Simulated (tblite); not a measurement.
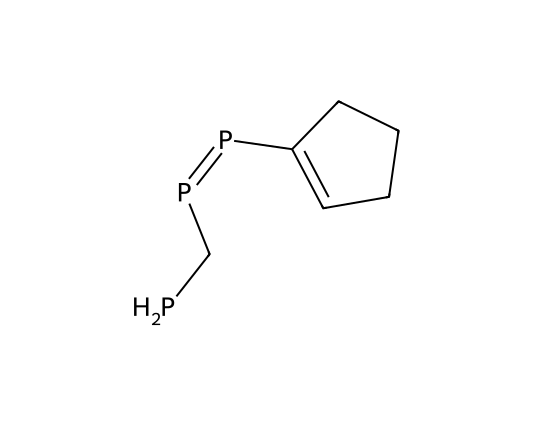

Source: calculation with tblite.

Skeletal drawing of a molecule.

**Transcribe the drawing into SMILES.**

PC/P=P\C1=CCCC1

**Give the formula, hydrogens included.**

C6H11P3.

**An optimisation with GFN2-xTB gave a structure of which point group?**

C1. Other conformers may differ.
